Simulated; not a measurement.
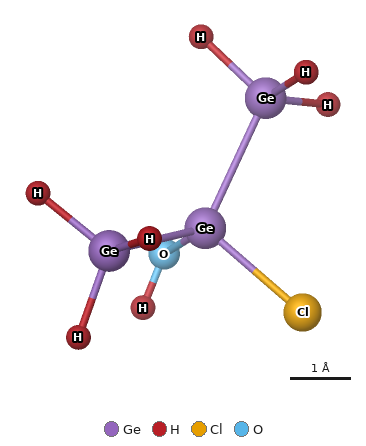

Fig. 1: The input geometry (ball-and-stick view, seen at a tilt). Sticks mark near contacts. Bond lengths as drawn: Cl–Ge 2.22 Å, Ge–Ge 2.45 to 2.46 Å, Ge–H 1.55 Å, Ge–O 1.81 Å and H–O 0.98 Å.

# Molecular dynamics, with input and output: Ge$_{3}$H$_{7}$ClO (part 1 of 5)

- system: Ge$_{3}$H$_{7}$ClO
- method: RKS PBE/def2-SVP

It belongs to a series of runs on one base structure; here: dynamics from the start.

## Input file
```yaml
crystal:
  periodic: [false, false, false]
  atoms:
    - { symbol: Ge, position_ang: [-0.114733, 0.151328, 0.149346] }
    - { symbol: Ge, position_ang: [-0.090903, -0.088275, 2.595113] }
    - { symbol: H, position_ang: [-1.539744, -0.133288, 3.149989] }
    - { symbol: H, position_ang: [0.631941, -1.412508, 2.957053] }
    - { symbol: H, position_ang: [0.668369, 1.102053, 3.233779] }
    - { symbol: Cl, position_ang: [2.02812, 0.277636, -0.402831] }
    - { symbol: Ge, position_ang: [-1.253339, 2.025318, -0.933468] }
    - { symbol: H, position_ang: [-2.775629, 1.960366, -0.646351] }
    - { symbol: H, position_ang: [-0.67856, 3.345459, -0.360278] }
    - { symbol: H, position_ang: [-0.995443, 1.957348, -2.457858] }
    - { symbol: O, position_ang: [-0.808025, -1.313842, -0.645659] }
    - { symbol: H, position_ang: [-0.353655, -2.124794, -0.346435] }
basis:
  gaussian: { orbitals: def2-SVP }
hamiltonian:
  xc: pbe
md:
  timestep: 1.0
  n_steps: 150
  ensemble: nve
  temperature: 3000.0
  initial_velocities: maxwell_boltzmann
  seed: 727106
```

Run on 4 threads of Arm Neoverse V1, 24 GiB of memory available, shared host.

Launch command:
```bash
dft run input.yaml --threads 4 --pin off --max-ram 5120MiB --backend cpu --events-out ev --progress --plain --runs-dir out
```

## Output
```
Engine: dft, aarch64-unknown-linux-gnu
Functional definition: PBE
  parameter kappa = 0.804
  parameter beta = 0.06672455060314922
  exchange = pbe_x(kappa = kappa, mu = beta*pi^2/3)
  correlation = pbe_c(beta = beta)
1797 factors; their error is unknown
mean field evaluation 1: about -184173.6342 eV, gradient 6.5e1 eV
mean field evaluation 2: about -184095.9369 eV, gradient 1.8e2 eV
mean field evaluation 4: about -184179.9950 eV, gradient 1.5e1 eV
mean field evaluation 8: about -184180.4784 eV, gradient 1.3e-1 eV
mean field evaluation 16: about -184180.3587 eV, gradient 3.3e-4 eV
mean field -184180.35865748 eV, -6768.5033387316 hartree, gradient 4.2e-5 eV, S^2 0.000000; 0 other end points of the search recorded, 0 dependent functions left out
the calculation of the forces begins
reference -184180.35870266 eV, -6768.5033403916 hartree; 64, 64 occupied and 99, 99 virtual orbitals, 1797 factors
md step     0: t =     0.00 fs  T =  3000.0 K  F+E_penalty+E_count = -184180.35865748 eV  E_kin = 3.877800 eV  conserved = -184176.48085752 eV  (28 SCF iters)
these checks for a lower state are left out or cut short: starts, cluster_reference, orbital_swaps, neighbouring_geometries, increment
1797 factors; their error is unknown
mean field -184180.12347454 eV, -6768.4946959176 hartree, gradient 1.6e-5 eV, S^2 0.000000; 0 other end points of the search recorded, 0 dependent functions left out
the calculation of the forces begins
reference -184180.12351948 eV, -6768.4946975693 hartree; 64, 64 occupied and 99, 99 virtual orbitals, 1797 factors
md step     1: t =     1.00 fs  T =  2834.5 K  F+E_penalty+E_count = -184180.12347454 eV  E_kin = 3.663910 eV  conserved = -184176.45956427 eV  (28 SCF iters)
[... from here on the SCF iterations and repeated set-up lines of each step are left out, up to the last step ...]
md step     2: t =     2.00 fs  T =  2525.1 K  F+E_penalty+E_count = -184179.69968654 eV  E_kin = 3.263906 eV  conserved = -184176.43578042 eV  (28 SCF iters)
md step     3: t =     3.00 fs  T =  2272.5 K  F+E_penalty+E_count = -184179.38757115 eV  E_kin = 2.937464 eV  conserved = -184176.45010715 eV  (28 SCF iters)
md step     4: t =     4.00 fs  T =  2008.5 K  F+E_penalty+E_count = -184179.04291030 eV  E_kin = 2.596191 eV  conserved = -184176.44671930 eV  (29 SCF iters)
md step     5: t =     5.00 fs  T =  1746.5 K  F+E_penalty+E_count = -184178.69179850 eV  E_kin = 2.257542 eV  conserved = -184176.43425629 eV  (29 SCF iters)
md step     6: t =     6.00 fs  T =  1612.1 K  F+E_penalty+E_count = -184178.51302697 eV  E_kin = 2.083850 eV  conserved = -184176.42917678 eV  (29 SCF iters)
md step     7: t =     7.00 fs  T =  1667.6 K  F+E_penalty+E_count = -184178.58867738 eV  E_kin = 2.155566 eV  conserved = -184176.43311095 eV  (30 SCF iters)
md step     8: t =     8.00 fs  T =  1862.2 K  F+E_penalty+E_count = -184178.85347881 eV  E_kin = 2.407040 eV  conserved = -184176.44643920 eV  (29 SCF iters)
md step     9: t =     9.00 fs  T =  2041.2 K  F+E_penalty+E_count = -184179.10035427 eV  E_kin = 2.638505 eV  conserved = -184176.46184897 eV  (29 SCF iters)
md step    10: t =    10.00 fs  T =  2075.1 K  F+E_penalty+E_count = -184179.13340044 eV  E_kin = 2.682263 eV  conserved = -184176.45113696 eV  (28 SCF iters)
md step    11: t =    11.00 fs  T =  2057.6 K  F+E_penalty+E_count = -184179.10501149 eV  E_kin = 2.659598 eV  conserved = -184176.44541316 eV  (28 SCF iters)
md step    12: t =    12.00 fs  T =  2018.8 K  F+E_penalty+E_count = -184179.07831620 eV  E_kin = 2.609493 eV  conserved = -184176.46882280 eV  (28 SCF iters)
md step    13: t =    13.00 fs  T =  1807.6 K  F+E_penalty+E_count = -184178.79358217 eV  E_kin = 2.336474 eV  conserved = -184176.45710810 eV  (28 SCF iters)
md step    14: t =    14.00 fs  T =  1537.1 K  F+E_penalty+E_count = -184178.41678036 eV  E_kin = 1.986813 eV  conserved = -184176.42996735 eV  (29 SCF iters)
md step    15: t =    15.00 fs  T =  1490.2 K  F+E_penalty+E_count = -184178.34852423 eV  E_kin = 1.926264 eV  conserved = -184176.42226029 eV  (27 SCF iters)
md step    16: t =    16.00 fs  T =  1737.9 K  F+E_penalty+E_count = -184178.69342300 eV  E_kin = 2.246426 eV  conserved = -184176.44699675 eV  (28 SCF iters)
md step    17: t =    17.00 fs  T =  2033.6 K  F+E_penalty+E_count = -184179.09937207 eV  E_kin = 2.628578 eV  conserved = -184176.47079380 eV  (28 SCF iters)
md step    18: t =    18.00 fs  T =  2099.2 K  F+E_penalty+E_count = -184179.18747391 eV  E_kin = 2.713405 eV  conserved = -184176.47406933 eV  (28 SCF iters)
md step    19: t =    19.00 fs  T =  1886.6 K  F+E_penalty+E_count = -184178.88880461 eV  E_kin = 2.438677 eV  conserved = -184176.45012791 eV  (29 SCF iters)
md step    20: t =    20.00 fs  T =  1616.0 K  F+E_penalty+E_count = -184178.52161331 eV  E_kin = 2.088887 eV  conserved = -184176.43272591 eV  (29 SCF iters)
md step    21: t =    21.00 fs  T =  1443.7 K  F+E_penalty+E_count = -184178.31207532 eV  E_kin = 1.866157 eV  conserved = -184176.44591794 eV  (29 SCF iters)
md step    22: t =    22.00 fs  T =  1296.2 K  F+E_penalty+E_count = -184178.11944123 eV  E_kin = 1.675437 eV  conserved = -184176.44400430 eV  (30 SCF iters)
md step    23: t =    23.00 fs  T =  1170.9 K  F+E_penalty+E_count = -184177.94966807 eV  E_kin = 1.513445 eV  conserved = -184176.43622320 eV  (30 SCF iters)
md step    24: t =    24.00 fs  T =  1142.1 K  F+E_penalty+E_count = -184177.91082410 eV  E_kin = 1.476295 eV  conserved = -184176.43452934 eV  (27 SCF iters)
md step    25: t =    25.00 fs  T =  1233.1 K  F+E_penalty+E_count = -184178.03265804 eV  E_kin = 1.593893 eV  conserved = -184176.43876521 eV  (27 SCF iters)
md step    26: t =    26.00 fs  T =  1395.6 K  F+E_penalty+E_count = -184178.25132351 eV  E_kin = 1.803923 eV  conserved = -184176.44740029 eV  (30 SCF iters)
md step    27: t =    27.00 fs  T =  1530.3 K  F+E_penalty+E_count = -184178.43553464 eV  E_kin = 1.978121 eV  conserved = -184176.45741348 eV  (30 SCF iters)
md step    28: t =    28.00 fs  T =  1547.2 K  F+E_penalty+E_count = -184178.45440575 eV  E_kin = 1.999908 eV  conserved = -184176.45449814 eV  (30 SCF iters)
md step    29: t =    29.00 fs  T =  1518.6 K  F+E_penalty+E_count = -184178.39455665 eV  E_kin = 1.962898 eV  conserved = -184176.43165824 eV  (29 SCF iters)
md step    30: t =    30.00 fs  T =  1631.3 K  F+E_penalty+E_count = -184178.55455642 eV  E_kin = 2.108634 eV  conserved = -184176.44592226 eV  (28 SCF iters)
md step    31: t =    31.00 fs  T =  1771.8 K  F+E_penalty+E_count = -184178.76183821 eV  E_kin = 2.290232 eV  conserved = -184176.47160613 eV  (28 SCF iters)
md step    32: t =    32.00 fs  T =  1711.0 K  F+E_penalty+E_count = -184178.67424129 eV  E_kin = 2.211673 eV  conserved = -184176.46256858 eV  (28 SCF iters)
md step    33: t =    33.00 fs  T =  1538.6 K  F+E_penalty+E_count = -184178.42457590 eV  E_kin = 1.988840 eV  conserved = -184176.43573637 eV  (28 SCF iters)
md step    34: t =    34.00 fs  T =  1514.8 K  F+E_penalty+E_count = -184178.39029168 eV  E_kin = 1.958095 eV  conserved = -184176.43219693 eV  (26 SCF iters)
md step    35: t =    35.00 fs  T =  1682.5 K  F+E_penalty+E_count = -184178.62673410 eV  E_kin = 2.174762 eV  conserved = -184176.45197214 eV  (26 SCF iters)
md step    36: t =    36.00 fs  T =  1843.1 K  F+E_penalty+E_count = -184178.84699284 eV  E_kin = 2.382369 eV  conserved = -184176.46462361 eV  (29 SCF iters)
md step    37: t =    37.00 fs  T =  1827.6 K  F+E_penalty+E_count = -184178.82678561 eV  E_kin = 2.362363 eV  conserved = -184176.46442299 eV  (29 SCF iters)
md step    38: t =    38.00 fs  T =  1650.8 K  F+E_penalty+E_count = -184178.57413747 eV  E_kin = 2.133852 eV  conserved = -184176.44028501 eV  (30 SCF iters)
md step    39: t =    39.00 fs  T =  1542.2 K  F+E_penalty+E_count = -184178.42395392 eV  E_kin = 1.993429 eV  conserved = -184176.43052450 eV  (30 SCF iters)
md step    40: t =    40.00 fs  T =  1581.9 K  F+E_penalty+E_count = -184178.49679914 eV  E_kin = 2.044721 eV  conserved = -184176.45207792 eV  (29 SCF iters)
md step    41: t =    41.00 fs  T =  1598.3 K  F+E_penalty+E_count = -184178.51712904 eV  E_kin = 2.066015 eV  conserved = -184176.45111396 eV  (29 SCF iters)
md step    42: t =    42.00 fs  T =  1559.5 K  F+E_penalty+E_count = -184178.45924985 eV  E_kin = 2.015866 eV  conserved = -184176.44338364 eV  (30 SCF iters)
md step    43: t =    43.00 fs  T =  1542.7 K  F+E_penalty+E_count = -184178.43406150 eV  E_kin = 1.994058 eV  conserved = -184176.44000348 eV  (27 SCF iters)
md step    44: t =    44.00 fs  T =  1594.4 K  F+E_penalty+E_count = -184178.50155119 eV  E_kin = 2.060941 eV  conserved = -184176.44061042 eV  (26 SCF iters)
md step    45: t =    45.00 fs  T =  1704.4 K  F+E_penalty+E_count = -184178.65076529 eV  E_kin = 2.203048 eV  conserved = -184176.44771726 eV  (26 SCF iters)
md step    46: t =    46.00 fs  T =  1791.9 K  F+E_penalty+E_count = -184178.77426898 eV  E_kin = 2.316172 eV  conserved = -184176.45809717 eV  (29 SCF iters)
md step    47: t =    47.00 fs  T =  1790.9 K  F+E_penalty+E_count = -184178.76329803 eV  E_kin = 2.314927 eV  conserved = -184176.44837143 eV  (26 SCF iters)
md step    48: t =    48.00 fs  T =  1780.6 K  F+E_penalty+E_count = -184178.75769878 eV  E_kin = 2.301641 eV  conserved = -184176.45605728 eV  (26 SCF iters)
md step    49: t =    49.00 fs  T =  1698.5 K  F+E_penalty+E_count = -184178.66849686 eV  E_kin = 2.195437 eV  conserved = -184176.47305964 eV  (29 SCF iters)
md step    50: t =    50.00 fs  T =  1457.1 K  F+E_penalty+E_count = -184178.32449377 eV  E_kin = 1.883499 eV  conserved = -184176.44099449 eV  (29 SCF iters)
md step    51: t =    51.00 fs  T =  1314.4 K  F+E_penalty+E_count = -184178.12875955 eV  E_kin = 1.699025 eV  conserved = -184176.42973455 eV  (27 SCF iters)
md step    52: t =    52.00 fs  T =  1391.0 K  F+E_penalty+E_count = -184178.24704979 eV  E_kin = 1.798004 eV  conserved = -184176.44904536 eV  (26 SCF iters)
md step    53: t =    53.00 fs  T =  1514.1 K  F+E_penalty+E_count = -184178.41384801 eV  E_kin = 1.957065 eV  conserved = -184176.45678300 eV  (26 SCF iters)
md step    54: t =    54.00 fs  T =  1547.5 K  F+E_penalty+E_count = -184178.45823504 eV  E_kin = 2.000344 eV  conserved = -184176.45789075 eV  (30 SCF iters)
md step    55: t =    55.00 fs  T =  1446.1 K  F+E_penalty+E_count = -184178.32580998 eV  E_kin = 1.869214 eV  conserved = -184176.45659591 eV  (30 SCF iters)
md step    56: t =    56.00 fs  T =  1262.8 K  F+E_penalty+E_count = -184178.06567348 eV  E_kin = 1.632322 eV  conserved = -184176.43335148 eV  (30 SCF iters)
md step    57: t =    57.00 fs  T =  1208.7 K  F+E_penalty+E_count = -184177.99482581 eV  E_kin = 1.562425 eV  conserved = -184176.43240060 eV  (29 SCF iters)
md step    58: t =    58.00 fs  T =  1294.1 K  F+E_penalty+E_count = -184178.12661351 eV  E_kin = 1.672738 eV  conserved = -184176.45387551 eV  (30 SCF iters)
md step    59: t =    59.00 fs  T =  1332.0 K  F+E_penalty+E_count = -184178.17136668 eV  E_kin = 1.721726 eV  conserved = -184176.44964057 eV  (30 SCF iters)
md step    60: t =    60.00 fs  T =  1323.0 K  F+E_penalty+E_count = -184178.15031675 eV  E_kin = 1.710065 eV  conserved = -184176.44025155 eV  (29 SCF iters)
md step    61: t =    61.00 fs  T =  1367.0 K  F+E_penalty+E_count = -184178.20263218 eV  E_kin = 1.766996 eV  conserved = -184176.43563661 eV  (30 SCF iters)
md step    62: t =    62.00 fs  T =  1521.7 K  F+E_penalty+E_count = -184178.40417248 eV  E_kin = 1.966925 eV  conserved = -184176.43724737 eV  (26 SCF iters)
md step    63: t =    63.00 fs  T =  1761.1 K  F+E_penalty+E_count = -184178.72527583 eV  E_kin = 2.276420 eV  conserved = -184176.44885578 eV  (26 SCF iters)
md step    64: t =    64.00 fs  T =  1955.5 K  F+E_penalty+E_count = -184178.99252150 eV  E_kin = 2.527702 eV  conserved = -184176.46481999 eV  (30 SCF iters)
md step    65: t =    65.00 fs  T =  1982.4 K  F+E_penalty+E_count = -184179.01917155 eV  E_kin = 2.562488 eV  conserved = -184176.45668398 eV  (29 SCF iters)
md step    66: t =    66.00 fs  T =  1930.8 K  F+E_penalty+E_count = -184178.94325718 eV  E_kin = 2.495810 eV  conserved = -184176.44744713 eV  (29 SCF iters)
md step    67: t =    67.00 fs  T =  1897.8 K  F+E_penalty+E_count = -184178.90355069 eV  E_kin = 2.453038 eV  conserved = -184176.45051287 eV  (28 SCF iters)
md step    68: t =    68.00 fs  T =  1872.6 K  F+E_penalty+E_count = -184178.86518485 eV  E_kin = 2.420546 eV  conserved = -184176.44463840 eV  (29 SCF iters)
md step    69: t =    69.00 fs  T =  1872.3 K  F+E_penalty+E_count = -184178.87023596 eV  E_kin = 2.420119 eV  conserved = -184176.45011736 eV  (29 SCF iters)
md step    70: t =    70.00 fs  T =  1861.9 K  F+E_penalty+E_count = -184178.85696946 eV  E_kin = 2.406737 eV  conserved = -184176.45023214 eV  (28 SCF iters)
md step    71: t =    71.00 fs  T =  1827.9 K  F+E_penalty+E_count = -184178.80873267 eV  E_kin = 2.362727 eV  conserved = -184176.44600579 eV  (28 SCF iters)
md step    72: t =    72.00 fs  T =  1787.1 K  F+E_penalty+E_count = -184178.75855243 eV  E_kin = 2.309958 eV  conserved = -184176.44859398 eV  (26 SCF iters)
md step    73: t =    73.00 fs  T =  1701.0 K  F+E_penalty+E_count = -184178.65401334 eV  E_kin = 2.198729 eV  conserved = -184176.45528452 eV  (29 SCF iters)
md step    74: t =    74.00 fs  T =  1537.1 K  F+E_penalty+E_count = -184178.42767390 eV  E_kin = 1.986902 eV  conserved = -184176.44077214 eV  (29 SCF iters)
md step    75: t =    75.00 fs  T =  1442.2 K  F+E_penalty+E_count = -184178.29531256 eV  E_kin = 1.864205 eV  conserved = -184176.43110796 eV  (29 SCF iters)
md step    76: t =    76.00 fs  T =  1475.6 K  F+E_penalty+E_count = -184178.36267755 eV  E_kin = 1.907384 eV  conserved = -184176.45529337 eV  (29 SCF iters)
md step    77: t =    77.00 fs  T =  1449.7 K  F+E_penalty+E_count = -184178.32703879 eV  E_kin = 1.873846 eV  conserved = -184176.45319273 eV  (29 SCF iters)
md step    78: t =    78.00 fs  T =  1346.0 K  F+E_penalty+E_count = -184178.17916270 eV  E_kin = 1.739831 eV  conserved = -184176.43933182 eV  (28 SCF iters)
md step    79: t =    79.00 fs  T =  1304.6 K  F+E_penalty+E_count = -184178.11730978 eV  E_kin = 1.686318 eV  conserved = -184176.43099226 eV  (28 SCF iters)
md step    80: t =    80.00 fs  T =  1420.4 K  F+E_penalty+E_count = -184178.26979045 eV  E_kin = 1.836059 eV  conserved = -184176.43373192 eV  (26 SCF iters)
md step    81: t =    81.00 fs  T =  1654.9 K  F+E_penalty+E_count = -184178.58958835 eV  E_kin = 2.139122 eV  conserved = -184176.45046625 eV  (27 SCF iters)
md step    82: t =    82.00 fs  T =  1823.0 K  F+E_penalty+E_count = -184178.82775824 eV  E_kin = 2.356405 eV  conserved = -184176.47135300 eV  (29 SCF iters)
md step    83: t =    83.00 fs  T =  1751.3 K  F+E_penalty+E_count = -184178.72745212 eV  E_kin = 2.263748 eV  conserved = -184176.46370433 eV  (29 SCF iters)
md step    84: t =    84.00 fs  T =  1532.3 K  F+E_penalty+E_count = -184178.43200317 eV  E_kin = 1.980590 eV  conserved = -184176.45141286 eV  (30 SCF iters)
md step    85: t =    85.00 fs  T =  1313.6 K  F+E_penalty+E_count = -184178.14671051 eV  E_kin = 1.697911 eV  conserved = -184176.44879968 eV  (27 SCF iters)
md step    86: t =    86.00 fs  T =  1172.3 K  F+E_penalty+E_count = -184177.94866743 eV  E_kin = 1.515378 eV  conserved = -184176.43328900 eV  (26 SCF iters)
md step    87: t =    87.00 fs  T =  1205.0 K  F+E_penalty+E_count = -184178.00162649 eV  E_kin = 1.557610 eV  conserved = -184176.44401664 eV  (27 SCF iters)
md step    88: t =    88.00 fs  T =  1327.2 K  F+E_penalty+E_count = -184178.16765676 eV  E_kin = 1.715576 eV  conserved = -184176.45208086 eV  (27 SCF iters)
md step    89: t =    89.00 fs  T =  1428.1 K  F+E_penalty+E_count = -184178.29636331 eV  E_kin = 1.846009 eV  conserved = -184176.45035433 eV  (27 SCF iters)
md step    90: t =    90.00 fs  T =  1477.1 K  F+E_penalty+E_count = -184178.36251940 eV  E_kin = 1.909247 eV  conserved = -184176.45327225 eV  (26 SCF iters)
md step    91: t =    91.00 fs  T =  1426.1 K  F+E_penalty+E_count = -184178.30207739 eV  E_kin = 1.843385 eV  conserved = -184176.45869234 eV  (30 SCF iters)
md step    92: t =    92.00 fs  T =  1258.8 K  F+E_penalty+E_count = -184178.06898473 eV  E_kin = 1.627166 eV  conserved = -184176.44181871 eV  (30 SCF iters)
md step    93: t =    93.00 fs  T =  1142.8 K  F+E_penalty+E_count = -184177.91061783 eV  E_kin = 1.477225 eV  conserved = -184176.43339291 eV  (30 SCF iters)
md step    94: t =    94.00 fs  T =  1143.6 K  F+E_penalty+E_count = -184177.93113297 eV  E_kin = 1.478248 eV  conserved = -184176.45288544 eV  (30 SCF iters)
md step    95: t =    95.00 fs  T =  1115.5 K  F+E_penalty+E_count = -184177.88843267 eV  E_kin = 1.441893 eV  conserved = -184176.44653981 eV  (30 SCF iters)
md step    96: t =    96.00 fs  T =  1081.0 K  F+E_penalty+E_count = -184177.83166883 eV  E_kin = 1.397253 eV  conserved = -184176.43441567 eV  (29 SCF iters)
md step    97: t =    97.00 fs  T =  1158.3 K  F+E_penalty+E_count = -184177.92979106 eV  E_kin = 1.497237 eV  conserved = -184176.43255387 eV  (27 SCF iters)
md step    98: t =    98.00 fs  T =  1372.2 K  F+E_penalty+E_count = -184178.21429771 eV  E_kin = 1.773675 eV  conserved = -184176.44062233 eV  (27 SCF iters)
md step    99: t =    99.00 fs  T =  1627.1 K  F+E_penalty+E_count = -184178.55998854 eV  E_kin = 2.103170 eV  conserved = -184176.45681869 eV  (26 SCF iters)
md step   100: t =   100.00 fs  T =  1741.1 K  F+E_penalty+E_count = -184178.72441107 eV  E_kin = 2.250514 eV  conserved = -184176.47389723 eV  (30 SCF iters)
md step   101: t =   101.00 fs  T =  1581.8 K  F+E_penalty+E_count = -184178.50641014 eV  E_kin = 2.044613 eV  conserved = -184176.46179678 eV  (30 SCF iters)
```

Timing: the PBE/def2-SVP dynamics run behind this (12 atoms in its input) took 6.3 min (wall time) on 4 threads of Arm Neoverse V1. The machine was shared, and the program was a development build.
